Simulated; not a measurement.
# Ligand exchange: SiH3I + C3H8S → SiH3(SH) + C3H7I

Species: SiH3I `[SiH3]I`, singlet; C3H8S (2-propanethiol) `CC(C)S`, singlet; SiH3(SH) (sulfanylsilane), singlet; C3H7I (2-iodopropane) `CC(C)I`, singlet. The partners trade I for SH: Si–I and C–SH bonds give way to Si–SH and C–I.

Shapes, held fixed at every level: PBE0-D4/def2-TZVP. Flexible molecules stand in one conformer, not always the lowest. Programs: an electronic-structure code. The zero-point and thermal change to 298 K, harmonic and unscaled (PBE0-D4/def2-TZVP), is -1.1 kJ/mol.

```tsv
level	kind	ΔH(298 K) (kJ/mol)	less CCSD(T)/def2-TZVPP
HF/def2-TZVPP	Hartree–Fock	+24.7	+11.8
BHLYP-D4/def2-TZVPP	global hybrid	+19.3	+6.4
PBE0-D4/def2-TZVPP	global hybrid	+19.3	+6.4
r2SCAN0-D4/def2-TZVPP	global hybrid	+19.9	+7.0
MP2/def2-SVP	perturbation theory	+24.6	+11.7
CCSD(T)/def2-SVP	coupled cluster or CI	+24.4	+11.5
CCSD/def2-TZVPP	coupled cluster or CI	+15.1	+2.2
CCSD(T)/def2-TZVPP	coupled cluster or CI	+12.9	0.0
```

The highest level, CCSD(T)/def2-TZVPP, gives ΔH(298 K) = +12.9 kJ/mol; the levels span +12.9 to +24.7. The column of differences is taken from that level and isn't an error. No measured value is set beside it here. For atoms past krypton def2 sets carry core potentials with scalar relativity. Outer-core shells of I are correlated in most correlated rows, in sets that cover them unevenly.

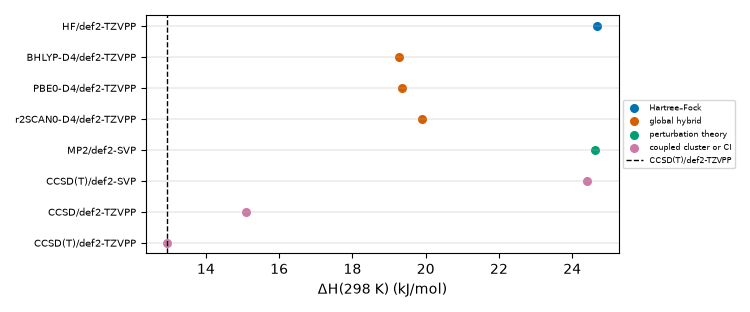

The values of the table, level by level.

Time and hardware: 24 timed runs behind this (inputs of 5 to 12 atoms) took 0.45 s to 2.6 min of wall time each (median 3 s), on 2 to 4 threads of Arm Neoverse V2 (where recorded). Among them: CCSD(T)/def2-SVP single point (4 runs), 0.45 to 5.5 s each; PBE0-D4/def2-TZVP vibrational analysis (4 runs), 28 s to 2 min each. This isn't a like-for-like benchmark. Some hosts were shared with other jobs. The program was a development build.
